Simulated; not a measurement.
## Ca2B: single-point calculation

- system: Ca2B (3 atoms in the cell)
- method: DFT, PBE, all-electron LAPW

The run did not end well. Figures and captions count atoms from 1; the log counts them from 0 in places.

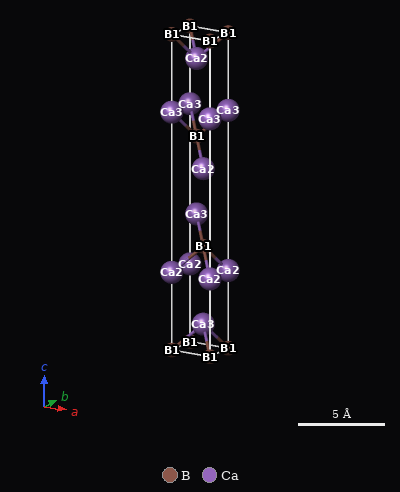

*The structure as given in the input (ball-and-stick view of the cell 3 times as large as that of the calculation, set on its symmetry axes, seen slightly off an axis; atoms are numbered from 1 in the order of the input). An atom can appear more than once, as a periodic image.*

Near neighbours in the periodic cell (some may lie outside the picture): B has 6 Ca at 2.54 Å; Ca has 3 B at 2.54 Å.

## What the run reported

| quantity | value |
| --- | --- |
| outcome | stopped at the time limit |
| space group (tolerance 0.01 Å) | R-3m (166) |
| hardware | 1 thread of Intel Xeon (Granite Rapids), 32 GiB of memory available, shared host |
| wall time | 2.4 min |
| peak memory | 1.4 GiB |

Settings chosen away from the usual ones: scf.mixing.algorithm = "broyden", scf.mixing.beta = 0.3, scf.mixing.ndim = 8, crystal.symmetry = {"detect": false}. The run was cut off by its time limit, so the output is incomplete.

## Input file
```yaml
crystal:
  lattice:
    - [1.689435205, -0.9753958704, 6.2474711164]
    - [0.0, 1.9507917407, 6.2474711164]
    - [-1.689435205, -0.9753958704, 6.2474711164]
  atoms:
    - { symbol: B, position: [0.0, 0.0, 0.0] }
    - { symbol: Ca, position: [0.2462793076, 0.2462793076, 0.2462793076] }
    - { symbol: Ca, position: [0.7537206924, 0.7537206924, 0.7537206924] }
  symmetry: { detect: false }
kpoints:
  mp_grid: { grid: [11, 11, 11] }
  band_path:
    path:
      - [0.0, 0.0, 0.0]
      - [0.5, 0.5, 0.5]
      - [0.8170830083, 0.1829169917, 0.5]
      - [0.5, -0.1829169917, 0.1829169917]
      - [0.5, 0.0, 0.0]
      - [0.0, 0.0, 0.0]
      - [0.3414584959, -0.3414584959, 0.0]
      - [0.6585415041, 0.0, 0.3414584959]
      - [0.5, 0.0, 0.5]
    npoints: 8
scf:
  occupations: { method: fermi_dirac, width: 0.05 }
  mixing: { algorithm: broyden, beta: 0.3, ndim: 8 }
hamiltonian:
  xc: pbe
  pseudopotentials: { kind: all_electron, lapw: { basis_error: 0.0005 } }
output:
  forces: true
  stress: true
  eigenvalues: true
  populations: true
```

Run as:
```bash
dft run input.yaml --threads 1 --pin off --max-ram 3072MiB --backend cpu --events-out ev --progress --plain --runs-dir out
```

## Output
```
B: projections on atomic orbitals take those of the free atom 1s2 2s2 2p1, of charge +0.00 (hamiltonian.pseudopotentials.projection_atoms)
Ca: projections on atomic orbitals take those of the free atom 1s2 2s2 2p6 3s2 3p6 4s2, of charge +0.00 (hamiltonian.pseudopotentials.projection_atoms)
LAPW: plane waves up to 7.314 Å⁻¹, error target 5.0e-4 eV per atom; small_component_spin mean_spin; B in spheres of 1.131 Å, 5 of its electrons in bands, Dirac shells []; Ca in spheres of 1.412 Å, 16 of its electrons in bands, Dirac shells [] (how accurate: hamiltonian.pseudopotentials.lapw.basis_error, Limitations)
Engine: dft, x86_64-unknown-linux-gnu
Pseudopotentials: kind: all_electron
Pseudopotential: B, LAPW, valence charge 5, lapw/all_electron/scalar/gaussian/B, Koelling and Harmon's equation, gaussian nucleus
Pseudopotential: Ca, LAPW, valence charge 16, lapw/all_electron/scalar/gaussian/Ca, Koelling and Harmon's equation, gaussian nucleus
Functional definition: PBE
  parameter kappa = 0.804
  parameter beta = 0.06672455060314922
  exchange = pbe_x(kappa = kappa, mu = beta*pi^2/3)
  correlation = pbe_c(beta = beta)
Crystal: 3 atoms, lattice volume = 61.770 Å³
Basis set: ecut = 203.82357052317266 eV, 399 PW (Γ), FFT grids on a1−a3, a2−a3, a3, exchange–correlation at level 2
Bands: 23, of which v1, the nominal top of the filled ones, is band 19 counted from 1 (18 counted from 0)
Symmetry: 1 space group operations
k-points: 666 of 1331 (time reversal used)
Non-local potential: B, projectors of the file, none
Non-local potential: Ca, projectors of the file, none
Initial density: superposition of atomic densities (chi_scale 0.1, normalization cell, long waves kept (reshape's long-wave potential 0.14 eV rms))
Initial wavefunctions: plane waves of lowest kinetic energy (no species holds an atomic orbital)
Functional: x = pbe(κ = 0.804, μ = 0.2195149727645171), c = pbe(β = 0.06672455060314922)
iter 1 solved again at ethr=3.56e-2 eV; its pass at ethr=1.00e-1 eV (dr2=1.32e1 eV) is discarded
SCF iter   1: F=—  HF=-37704.814717 eV  |F-HF|=—  |Δ(HF+E_count)|=         —  Δρ=6.35e-2  dr2=1.32e1  ethr=3.56e-2  ⟨swp⟩=2.0  Hψ=93776  notcnv=0
preconditioner: auto → Kerker (q_TF=auto, 2.505 Å⁻¹)  [metal: Δε(μ)=0.030 eV  Ē_g=5.217 eV  σ=0.050 eV  W_gap=0.15  n_scr=16 (ndim 8)  ℏωp=12.5 eV  f_vac=0.000  D(μ)=1.71/eV (n_scr^D=10)]
SCF iter   2: F=—  HF=-37703.591884 eV  |F-HF|=—  |Δ(HF+E_count)|=    1.22e0  Δρ=3.64e-2  dr2=4.66e0  ethr=3.56e-2  ⟨swp⟩=2.0  Hψ=45178  notcnv=0  κ⁻¹=1.0e0(r=1)
SCF iter   3: F=—  HF=-37703.047940 eV  |F-HF|=—  |Δ(HF+E_count)|=   5.44e-1  Δρ=1.51e-2  dr2=7.64e-1  ethr=1.26e-2  ⟨swp⟩=2.4  Hψ=47057  notcnv=0  κ⁻¹=7.6e-3(r=2)
SCF iter   4: F=—  HF=-37702.961281 eV  |F-HF|=—  |Δ(HF+E_count)|=         —  Δρ=7.91e-3  dr2=1.17e-1  ethr=2.07e-3  ⟨swp⟩=3.0  Hψ=55454  notcnv=0  κ⁻¹=7.6e-3(r=2)
the basis was enlarged: its passes take 584.9 KiB over the memory plan, 1 of 1 planned eigensolver slots
iter 5 solved again at ethr=1.14e-5 eV; its pass at ethr=3.16e-4 eV (dr2=4.23e-3 eV) is discarded
SCF iter   5: F=—  HF=-37702.937608 eV  |F-HF|=—  |Δ(HF+E_count)|=   2.37e-2  Δρ=2.44e-3  dr2=4.22e-3  ethr=1.14e-5  ⟨swp⟩=2.0  Hψ=83977  notcnv=0  κ⁻¹=5.6e-4(r=3)
SCF iter   6: F=—  HF=-37702.937158 eV  |F-HF|=—  |Δ(HF+E_count)|=   4.49e-4  Δρ=1.36e-3  dr2=2.40e-3  ethr=1.14e-5  ⟨swp⟩=3.0  Hψ=50206  notcnv=0  κ⁻¹=7.0e-5(r=4)
SCF iter   7: F=—  HF=-37702.937694 eV  |F-HF|=—  |Δ(HF+E_count)|=   5.35e-4  Δρ=9.90e-4  dr2=2.80e-3  ethr=6.47e-6  ⟨swp⟩=3.0  Hψ=50766  notcnv=0  κ⁻¹=3.0e-5(r=5)
SCF iter   8: F=—  HF=-37702.937634 eV  |F-HF|=—  |Δ(HF+E_count)|=   5.98e-5  Δρ=5.34e-4  dr2=2.56e-4  ethr=6.47e-6  ⟨swp⟩=3.0  Hψ=48696  notcnv=0  κ⁻¹=5.4e-6(r=6)
SCF iter   9: F=—  HF=-37702.937603 eV  |F-HF|=—  |Δ(HF+E_count)|=   3.05e-5  Δρ=2.10e-4  dr2=7.07e-5  ethr=6.91e-7  ⟨swp⟩=3.0  Hψ=49982  notcnv=0  κ⁻¹=7.1e-7(r=7)
SCF iter  10: F=—  HF=-37702.937596 eV  |F-HF|=—  |Δ(HF+E_count)|=   6.97e-6  Δρ=4.42e-5  dr2=2.02e-6  ethr=1.91e-7  ⟨swp⟩=2.9  Hψ=49526  notcnv=0  κ⁻¹=4.6e-9(r=8)
SCF iter  11: F=—  HF=-37702.937596 eV  |F-HF|=—  |Δ(HF+E_count)|=   4.44e-8  Δρ=3.18e-5  dr2=8.12e-7  ethr=5.46e-9  ⟨swp⟩=2.0  Hψ=48686  notcnv=0  κ⁻¹=1.5e-8(r=8)
SCF iter  12: F=—  HF=-37702.937596 eV  |F-HF|=—  |Δ(HF+E_count)|=   2.21e-7  Δρ=9.93e-6  dr2=1.15e-7  ethr=2.20e-9  ⟨swp⟩=3.0  Hψ=49419  notcnv=0  κ⁻¹=2.4e-8(r=8)
```

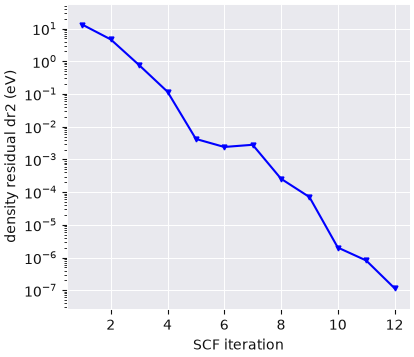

*Convergence of the self-consistent field: density residual dr2 against the SCF iteration.*

The run ended after 12 iterations.
